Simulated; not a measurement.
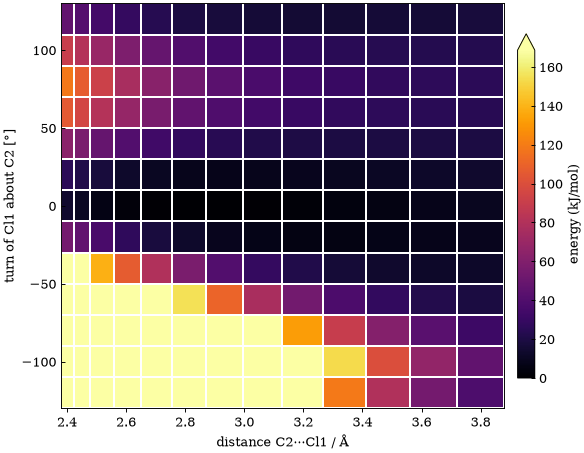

Energy landscape of the pair Cl···CO, charge −1. The turn is about an axis along (−0.04, −1.00, 0.00) in the frame of the relaxed pair, normal to the line between the partners. The first coordinate is: distance C2···Cl1; the second: turn of Cl1 about C2. The scan uses a 13 × 13 grid. Points are written as (first, second). Energies are in kJ/mol, from the lowest grid point. Energies and slopes of some neighbouring points disagree (a jump in structure or state, or too coarse a mesh). Computed with RKS PBE0-D4/def2-SVPD.

Drawn: one coloured cell a grid point, one colour for all values above the top of the scale. 

### Summarise what can be read from the map.

The lowest grid point is at (2.811 Å, 0°). The highest grid point, (2.400 Å, −100°), lies 1511 kJ/mol above the lowest.

The input of one point:

```yaml
crystal:
  periodic: [false, false, false]
  atoms:
    - { symbol: Cl, position_ang: [0.228832, -0.008449, -1.971251] }
    - { symbol: C, position_ang: [0.428359, -0.015724, 0.832649] }
    - { symbol: O, position_ang: [-0.653888, 0.024053, 1.185015] }
total_charge: -1
basis:
  gaussian: { orbitals: def2-SVPD }
hamiltonian:
  xc: pbe0
  dispersion: d4
output:
  forces: true
```

The whole map (169 points run) took 15 min on 1 thread of Intel(R) Xeon(R) Processor @ 2.50GHz (Skylake/Cascade Lake), on a shared host.
